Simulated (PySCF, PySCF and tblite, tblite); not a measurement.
# C6H10O: a path driven as ring inversion, and NMR exchange

Aim: the barrier and rate of ring inversion in C6H10O (`C1=COCCCC1`), and what it does to NMR lines.

Computed with tblite 0.8.0 (tight binding) and PySCF 2.14.0 (DFT, with response routines of our own); each step states its level. Atoms count from 0 throughout.

## Step 1: The molecule as given

17 atoms, charge 0, multiplicity 1; geometry from: force field or distance geometry start.

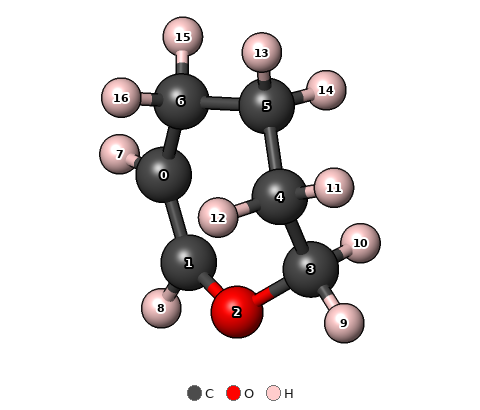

The starting geometry (carbon dark grey, oxygen red, hydrogen pink), atoms numbered.

## Step 2: GFN2-xTB relaxation, start minimum

The job: settings as JSON, then the geometry in Å.

```
{"job": {"xc": "GFN2-xTB", "basis": "xTB", "kind": "relax"}, "charge": 0, "multiplicity": 1}
C      1.571800    -0.570300    -0.286100
C      1.702400     0.762800    -0.169400
O      0.839300     1.716100     0.227500
C     -0.544400     1.572900    -0.114800
C     -1.232000     0.412400     0.616000
C     -1.015800    -0.895800    -0.137000
C      0.396500    -1.456100    -0.004000
H      2.472000    -1.109400    -0.556900
H      2.687100     1.216100    -0.292900
H     -1.032900     2.496300     0.210600
H     -0.664200     1.508100    -1.197500
H     -2.313100     0.608200     0.629300
H     -0.892600     0.332400     1.655900
H     -1.711800    -1.642600     0.249400
H     -1.259600    -0.758800    -1.194400
H      0.462800    -2.322300    -0.661500
H      0.527600    -1.858000     1.016000
```

On the command line:

```sh
> OMP_NUM_THREADS=1 python ens_run.py task.json out
```

One launch serves the whole session.

Log:

```text
step      E/eV     max force
  0    -598.28426    1.228
  1    -598.31553    1.128
  2    -598.33154    0.371
  3    -598.34199    0.296
  4    -598.35038    0.190
  5    -598.35232    0.128
  6    -598.35442    0.114
  7    -598.35542    0.111
  8    -598.35603    0.056
  9    -598.35643    0.048
 10    -598.35686    0.057
 11    -598.35722    0.056
 12    -598.35755    0.050
 13    -598.35796    0.051
 14    -598.35853    0.090
 15    -598.35921    0.095
 16    -598.35981    0.072
 17    -598.36029    0.067
 18    -598.36076    0.066
 19    -598.36134    0.086
 20    -598.36197    0.070
 21    -598.36249    0.046
 22    -598.36283    0.038
 23    -598.36308    0.042
 24    -598.36331    0.041
 25    -598.36349    0.031
 26    -598.36365    0.029
 27    -598.36379    0.036
 28    -598.36392    0.027
 29    -598.36404    0.024
 30    -598.36416    0.027
 31    -598.36430    0.042
 32    -598.36448    0.044
 33    -598.36466    0.027
 34    -598.36480    0.024
 35    -598.36489    0.026
 36    -598.36497    0.026
 37    -598.36502    0.017
 38    -598.36506    0.013
 39    -598.36509    0.013
 40    -598.36512    0.016
 41    -598.36514    0.012
 42    -598.36517    0.011
 43    -598.36518    0.011
 44    -598.36520    0.015
 45    -598.36523    0.017
 46    -598.36526    0.014
 47    -598.36528    0.007
 48    -598.36529    0.006
 49    -598.36529    0.005
 50    -598.36530    0.006
 51    -598.36530    0.004
 52    -598.36530    0.004
 53    -598.36531    0.004
 54    -598.36531    0.005
 55    -598.36531    0.006
 56    -598.36532    0.006
 57    -598.36532    0.006
 58    -598.36533    0.007
 59    -598.36533    0.006
 60    -598.36534    0.008
 61    -598.36535    0.008
 62    -598.36536    0.009
 63    -598.36538    0.009
 64    -598.36539    0.009
 65    -598.36540    0.007
 66    -598.36541    0.006
 67    -598.36542    0.006
 68    -598.36542    0.005
 69    -598.36543    0.006
 70    -598.36543    0.007
 71    -598.36544    0.005
 72    -598.36544    0.004
 73    -598.36544    0.004
 74    -598.36544    0.003
 75    -598.36544    0.002
```

The energy fell by 0.081 eV, and the atoms moved 0.08 Å (root mean square).

## Step 3: Relaxed scan, ring torsion 5 driven

The job: settings as JSON, then the geometry in Å.

```
{"job": {"xc": "GFN2-xTB", "basis": "xTB", "coordinate": [["t", [4, 5, 6, 0], 1.0]], "kind": "drive"}, "charge": 0, "multiplicity": 1}
C      1.554089    -0.574669    -0.272536
C      1.685553     0.743430    -0.183247
O      0.821121     1.739630     0.143074
C     -0.563046     1.589129    -0.077157
C     -1.225992     0.391656     0.597926
C     -0.999264    -0.899911    -0.180599
C      0.395148    -1.478023     0.035149
H      2.457557    -1.107507    -0.536177
H      2.660570     1.183331    -0.363944
H     -0.988810     2.520272     0.308646
H     -0.754748     1.541916    -1.160086
H     -2.296590     0.597625     0.656798
H     -0.842519     0.290689     1.615121
H     -1.731192    -1.647064     0.135200
H     -1.159543    -0.709663    -1.245147
H      0.495861    -2.384332    -0.567977
H      0.484807    -1.784479     1.085045
```

Log:

```text
point  coordinate     E/eV
  0    -42.200     -598.34877
  1    -28.300     -598.31272
  2    -14.200     -598.27704
  3     -0.000     -598.26220
  4     14.300     -598.27787
  5     28.200     -598.30590
  6     41.900     -598.31781
  7     55.600     -598.29605
```

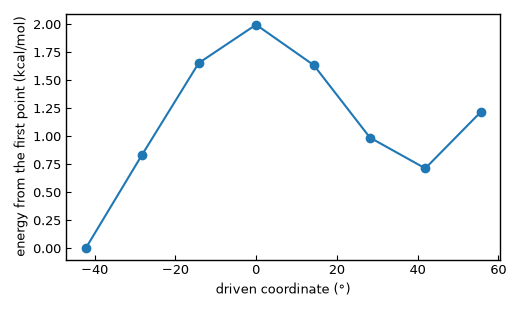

Energy along the scan.

## Step 4: Relaxed scan, ring torsion 3 driven

The job: settings as JSON, then the geometry in Å.

```
{"job": {"xc": "GFN2-xTB", "basis": "xTB", "coordinate": [["t", [2, 3, 4, 5], 1.0]], "kind": "drive"}, "charge": 0, "multiplicity": 1}
C      1.512005    -0.592612     0.067344
C      1.680592     0.721597     0.144351
O      0.840587     1.742224    -0.162410
C     -0.516968     1.443402    -0.445569
C     -1.138855     0.505264     0.587577
C     -1.005352    -0.979538     0.228594
C      0.312563    -1.322266    -0.478034
H      2.339469    -1.206135     0.388233
H      2.612182     1.134926     0.510238
H     -1.009550     2.419758    -0.417770
H     -0.617279     1.040181    -1.459423
H     -2.195879     0.748565     0.707379
H     -0.646929     0.700185     1.543024
H     -1.089666    -1.562638     1.148048
H     -1.831944    -1.274249    -0.422024
H      0.221145    -1.103750    -1.546074
H      0.483923    -2.396489    -0.393599
```

Log:

```text
point  coordinate     E/eV
  0    -78.500     -598.28088
  1    -64.200     -598.32794
  2    -51.300     -598.35643
  3    -38.600     -598.34540
  4    -25.600     -598.30114
  5    -12.400     -598.24979
  6      1.100     -598.21775
  7     14.500     -598.21249
  8     27.600     -598.21740
  9     40.900     -598.22852
 10     54.400     -598.26157
 11     67.700     -598.33632
 12     80.200     -598.36380
```

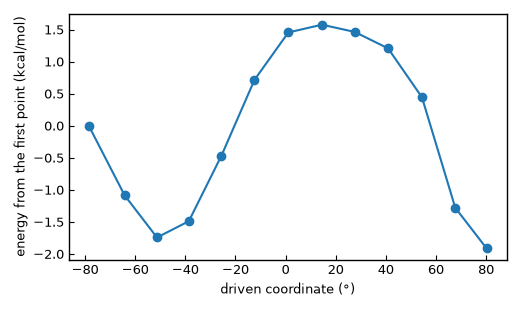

Energy along the scan.

## Step 5: Nudged elastic band, leg 1

The job: settings as JSON, then the geometry in Å.

```
{"job": {"xc": "GFN2-xTB", "basis": "xTB", "kind": "neb"}, "charge": 0, "multiplicity": 1}
C      1.554089    -0.574669    -0.272536
C      1.685553     0.743430    -0.183247
O      0.821121     1.739630     0.143074
C     -0.563046     1.589129    -0.077157
C     -1.225992     0.391656     0.597926
C     -0.999264    -0.899911    -0.180599
C      0.395148    -1.478023     0.035149
H      2.457557    -1.107507    -0.536177
H      2.660570     1.183331    -0.363944
H     -0.988810     2.520272     0.308646
H     -0.754748     1.541916    -1.160086
H     -2.296590     0.597625     0.656798
H     -0.842519     0.290689     1.615121
H     -1.731192    -1.647064     0.135200
H     -1.159543    -0.709663    -1.245147
H      0.495861    -2.384332    -0.567977
H      0.484807    -1.784479     1.085045
```

Log:

```text
image   E - E0 / eV
  0       0.0000
  1       0.0174
  2       0.0604
  3       0.1008
  4       0.0991
  5       0.0635
  6       0.0465
```

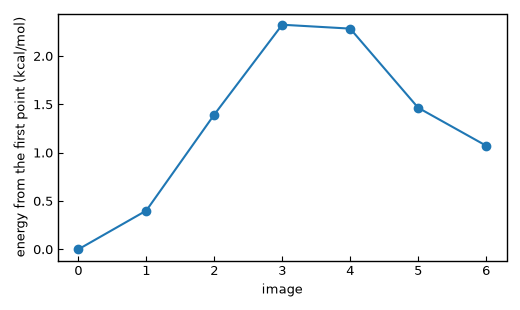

Energy along the band.

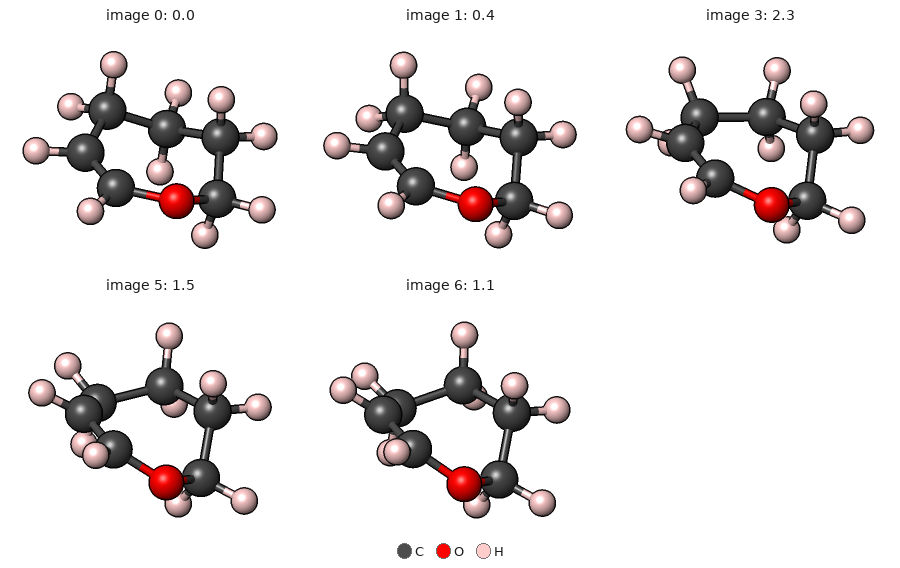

Images along the band, with energies in kcal/mol.

## Step 6: Saddle search, leg 1

The job: settings as JSON, then the geometry in Å.

```
{"job": {"xc": "GFN2-xTB", "basis": "xTB", "kind": "saddle"}, "charge": 0, "multiplicity": 1}
C      1.541583    -0.535476    -0.067539
C      1.684439     0.781399     0.006296
O      0.801739     1.810092    -0.017390
C     -0.554178     1.532520    -0.287309
C     -1.146297     0.463252     0.628381
C     -1.060966    -0.932192     0.018764
C      0.363683    -1.455196    -0.238206
H      2.471723    -1.088875    -0.023205
H      2.677854     1.195766     0.126449
H     -1.056504     2.490766    -0.129300
H     -0.671298     1.247048    -1.342711
H     -2.198214     0.694620     0.808373
H     -0.621662     0.508570     1.584396
H     -1.570306    -1.633567     0.684196
H     -1.623655    -0.918524    -0.917654
H      0.414388    -1.854048    -1.257821
H      0.547670    -2.306157     0.424281
```

Log:

```text
step      E/eV     max force
  0    -598.26465   0.0670
  1    -598.26342   0.0811
  2    -598.26198   0.1501
  3    -598.26308   0.0142
  4    -598.26299   0.0161
  5    -598.26299   0.0014
lowest wavenumbers (cm-1): -130.9 148.4 263.6 355.7 387.6 447.9
```

Point group C1; 1 imaginary mode, 131i cm⁻¹, carried by C6, H15, H16, C5. Steps downhill from it reached both ends.

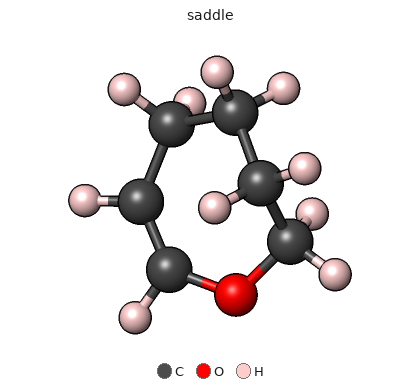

The saddle point.

## Step 7: Nudged elastic band, leg 2

The job: settings as JSON, then the geometry in Å.

```
{"job": {"xc": "GFN2-xTB", "basis": "xTB", "kind": "neb"}, "charge": 0, "multiplicity": 1}
C      1.513816    -0.589468     0.063224
C      1.681116     0.724754     0.143516
O      0.839129     1.745282    -0.158181
C     -0.517649     1.444850    -0.443431
C     -1.139724     0.504067     0.587335
C     -1.003369    -0.980376     0.227278
C      0.314266    -1.319706    -0.481508
H      2.343072    -1.202931     0.379795
H      2.613212     1.138109     0.508228
H     -1.011695     2.420413    -0.414352
H     -0.616003     1.043568    -1.458210
H     -2.197392     0.745680     0.705486
H     -0.649920     0.699218     1.543857
H     -1.085226    -1.564403     1.146426
H     -1.830148    -1.276510    -0.422577
H      0.220679    -1.099269    -1.548984
H      0.487329    -2.393890    -0.399393
```

Log:

```text
image   E - E0 / eV
  0       0.0000
  1       0.0144
  2       0.0301
  3       0.0291
  4       0.0032
  5      -0.0264
  6      -0.0391
```

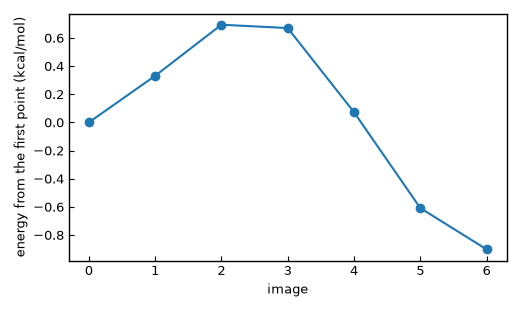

Energy along the band.

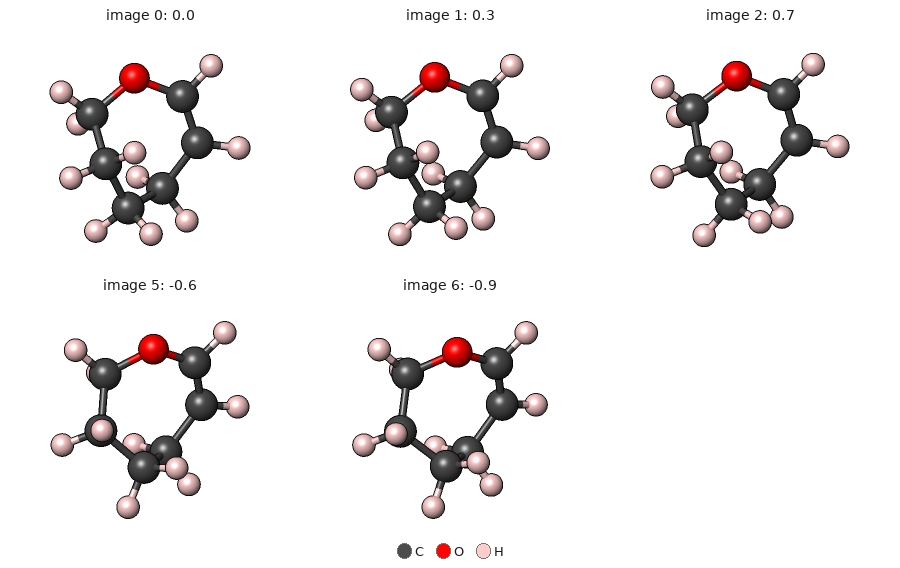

Images along the band, with energies in kcal/mol.

## Step 8: Saddle search, leg 2

The job: settings as JSON, then the geometry in Å.

```
{"job": {"xc": "GFN2-xTB", "basis": "xTB", "kind": "saddle"}, "charge": 0, "multiplicity": 1}
C      1.535866    -0.632856     0.007425
C      1.710446     0.672185     0.169274
O      0.867044     1.710838    -0.054678
C     -0.479652     1.460249    -0.423571
C     -1.222888     0.511040     0.515118
C     -0.935081    -0.993019     0.326368
C      0.296307    -1.297199    -0.527572
H      2.353294    -1.278439     0.288293
H      2.649831     1.061164     0.541045
H     -0.945164     2.449576    -0.358412
H     -0.541054     1.127337    -1.465447
H     -2.290943     0.687519     0.373199
H     -0.975350     0.809366     1.535561
H     -0.790009    -1.447572     1.308708
H     -1.801188    -1.477457    -0.129686
H      0.120743    -0.984895    -1.559935
H      0.447799    -2.377838    -0.545690
```

Log:

```text
step      E/eV     max force
  0    -598.28882   0.0492
  1    -598.29544   0.0849
  2    -598.29392   0.1557
  3    -598.29641   0.0490
  4    -598.29539   0.0402
  5    -598.29451   0.0821
  6    -598.29502   0.0081
  7    -598.29485   0.0196
  8    -598.29486   0.0014
lowest wavenumbers (cm-1): -101.5 199.4 275.8 352.9 369.0 475.5
```

Point group C1; 1 imaginary mode, 102i cm⁻¹, carried by C4, C5, O2, H12. Steps downhill from it reached both ends.

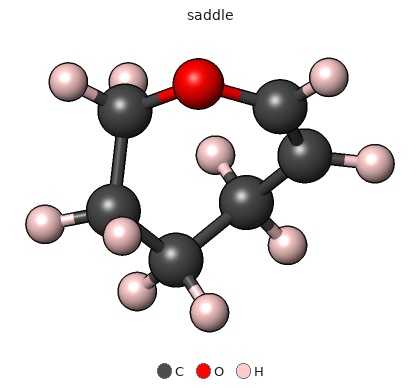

The saddle point.

## Step 9: Nudged elastic band, leg 3

The job: settings as JSON, then the geometry in Å.

```
{"job": {"xc": "GFN2-xTB", "basis": "xTB", "kind": "neb"}, "charge": 0, "multiplicity": 1}
C      1.531233    -0.636301    -0.275209
C      1.728409     0.571861     0.237720
O      0.815245     1.537197     0.530838
C     -0.387689     1.502974    -0.212058
C     -1.423773     0.493155     0.283716
C     -0.831161    -0.896974     0.528024
C      0.204509    -1.303943    -0.521875
H      2.407722    -1.232340    -0.479400
H      2.726406     0.919874     0.474414
H     -0.796905     2.515194    -0.136706
H     -0.146664     1.306634    -1.264361
H     -2.210978     0.438635    -0.471483
H     -1.872027     0.854401     1.210923
H     -0.347230    -0.916799     1.506908
H     -1.644810    -1.625658     0.547071
H     -0.171883    -1.090147    -1.527197
H      0.359205    -2.383940    -0.464603
```

Log:

```text
image   E - E0 / eV
  0       0.0000
  1       0.0531
  2       0.1355
  3       0.1451
  4       0.1134
  5       0.0222
  6      -0.0074
```

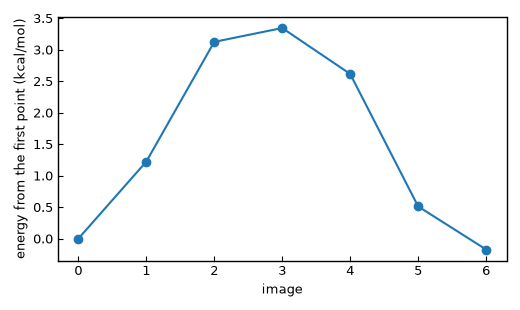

Energy along the band.

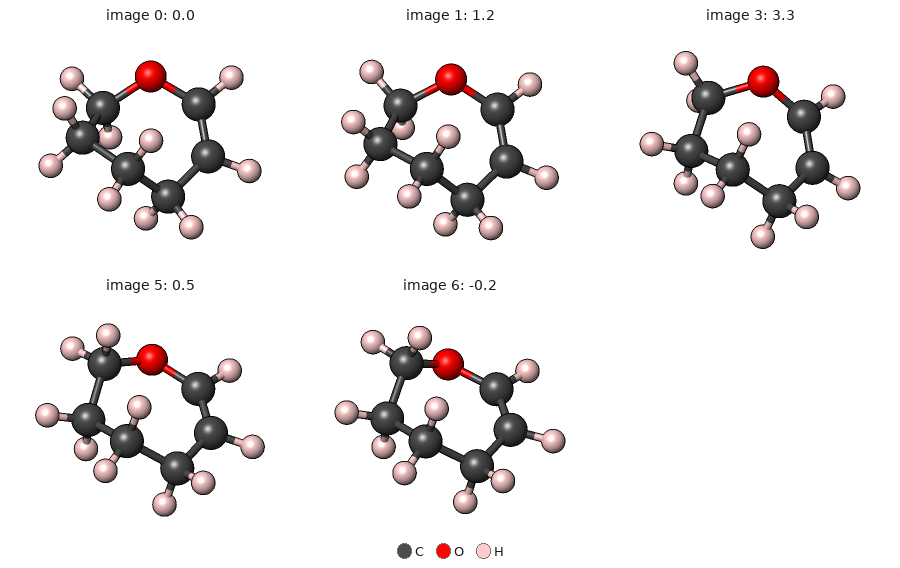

Images along the band, with energies in kcal/mol.

## Step 10: Saddle search, leg 3

The job: settings as JSON, then the geometry in Å.

```
{"job": {"xc": "GFN2-xTB", "basis": "xTB", "kind": "saddle"}, "charge": 0, "multiplicity": 1}
C      1.463586    -0.719829    -0.444205
C      1.711102     0.516743    -0.035681
O      0.899681     1.370229     0.662973
C     -0.387878     1.665627     0.162831
C     -1.326669     0.470507    -0.088955
C     -0.845152    -0.809862     0.586902
C      0.209755    -1.515230    -0.260338
H      2.262528    -1.238068    -0.957625
H      2.697301     0.945875    -0.178811
H     -0.809900     2.317065     0.933903
H     -0.287090     2.254162    -0.760879
H     -1.414140     0.288975    -1.163400
H     -2.317899     0.735064     0.279514
H     -0.430150    -0.573459     1.568593
H     -1.692077    -1.484512     0.731285
H     -0.213242    -1.755229    -1.243036
H      0.480243    -2.468056     0.206930
```

Log:

```text
step      E/eV     max force
  0    -598.21295   0.0558
  1    -598.21199   0.0762
  2    -598.21235   0.0085
  3    -598.21233   0.0037
lowest wavenumbers (cm-1): -100.5 153.5 280.2 319.2 386.6 424.7
```

Point group C1; 1 imaginary mode, 100i cm⁻¹, carried by C3, C4, H10, H9. Steps downhill from it reached both ends.

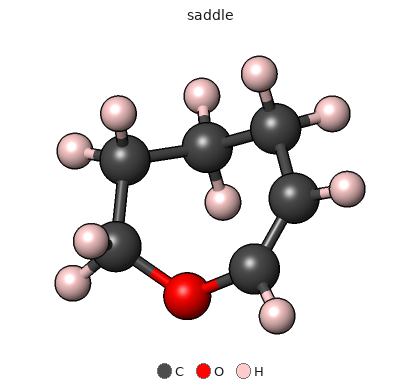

The saddle point.

## Step 11: Shieldings, start: PBE0/pcSseg-1

The job: settings as JSON, then the geometry in Å.

```
{"job": {"kind": "nmr", "xc": "PBE0", "basis": "pcSseg-1", "pop": false}, "charge": 0, "multiplicity": 1}
C      1.554089    -0.574669    -0.272536
C      1.685553     0.743430    -0.183247
O      0.821121     1.739630     0.143074
C     -0.563046     1.589129    -0.077157
C     -1.225992     0.391656     0.597926
C     -0.999264    -0.899911    -0.180599
C      0.395148    -1.478023     0.035149
H      2.457557    -1.107507    -0.536177
H      2.660570     1.183331    -0.363944
H     -0.988810     2.520272     0.308646
H     -0.754748     1.541916    -1.160086
H     -2.296590     0.597625     0.656798
H     -0.842519     0.290689     1.615121
H     -1.731192    -1.647064     0.135200
H     -1.159543    -0.709663    -1.245147
H      0.495861    -2.384332    -0.567977
H      0.484807    -1.784479     1.085045
```

Log:

```text
coarse grid: 13808 points
cycle   1  E = -309.3333522678  dE =  9.607e-01  |g| = 5.309e-01  |ddm| = 3.601e+00
cycle   2  E = -309.3038999635  dE =  2.945e-02  |g| = 6.801e-01  |ddm| = 1.058e+00
cycle   3  E = -309.3924302444  dE = -8.853e-02  |g| = 9.214e-02  |ddm| = 6.511e-01
cycle   4  E = -309.3936408116  dE = -1.211e-03  |g| = 4.327e-02  |ddm| = 9.449e-02
cycle   5  E = -309.3940476927  dE = -4.069e-04  |g| = 1.194e-02  |ddm| = 4.530e-02
cycle   6  E = -309.3940778458  dE = -3.015e-05  |g| = 4.577e-03  |ddm| = 1.303e-02
cycle   7  E = -309.3940828120  dE = -4.966e-06  |g| = 4.152e-04  |ddm| = 4.008e-03
final grid: 132176 points
cycle   8  E = -309.4488727707  dE = -4.016e-05  |g| = 1.221e-02  |ddm| = 3.129e-02
cycle   9  E = -309.4488372425  dE =  3.553e-05  |g| = 1.839e-02  |ddm| = 2.122e-02
cycle  10  E = -309.4489025071  dE = -6.526e-05  |g| = 2.178e-03  |ddm| = 1.407e-02
cycle  11  E = -309.4489036068  dE = -1.100e-06  |g| = 3.576e-04  |ddm| = 2.293e-03
cycle  12  E = -309.4489036332  dE = -2.647e-08  |g| = 1.232e-04  |ddm| = 3.893e-04
cycle  13  E = -309.4489036365  dE = -3.280e-09  |g| = 4.299e-05  |ddm| = 1.253e-04
cycle  14  E = -309.4489036369  dE = -4.158e-10  |g| = 6.147e-06  |ddm| = 3.782e-05
converged SCF energy = -309.4489036369

GIAO shielding tensors (ppm)
atom      isotropic    diamagn.    paramagn.     s11        s22        s33       span
  0 C       77.625     257.193    -179.568    -18.668    101.618    149.925    168.594
  1 C       33.139     246.078    -212.938    -66.348     66.228     99.538    165.887
  2 O      195.977     395.062    -199.085    117.380    194.494    276.057    158.676
  3 C      110.279     244.182    -133.903     86.135    100.933    143.769     57.634
  4 C      151.193     249.717     -98.524    143.408    152.751    157.420     14.013
  5 C      153.790     247.461     -93.671    145.023    155.165    161.182     16.159
  6 C      153.570     245.895     -92.325    149.292    150.703    160.714     11.422
  7 H       26.921      30.391      -3.470     23.567     27.671     29.527      5.960
  8 H       25.264      28.486      -3.222     21.017     26.822     27.953      6.936
  9 H       27.130      28.802      -1.672     21.822     27.470     32.098     10.276
 10 H       28.240      30.096      -1.856     23.541     28.137     33.041      9.501
 11 H       29.930      30.522      -0.592     24.489     28.564     36.737     12.248
 12 H       30.384      31.359      -0.975     27.422     28.307     35.421      7.999
 13 H       29.776      30.348      -0.572     24.711     28.156     36.462     11.751
 14 H       30.667      31.335      -0.668     26.892     28.767     36.341      9.449
 15 H       29.399      29.646      -0.248     24.049     28.133     36.015     11.966
 16 H       29.522      29.933      -0.411     25.069     27.761     35.736     10.667
```

It took 21 s on 1 thread of Arm Neoverse V1, shared host; peak memory 0.77 GiB.

This run: HOMO -6.38 eV, LUMO 1.02 eV; dipole 1.42 D.

[end of part 1 of 3]
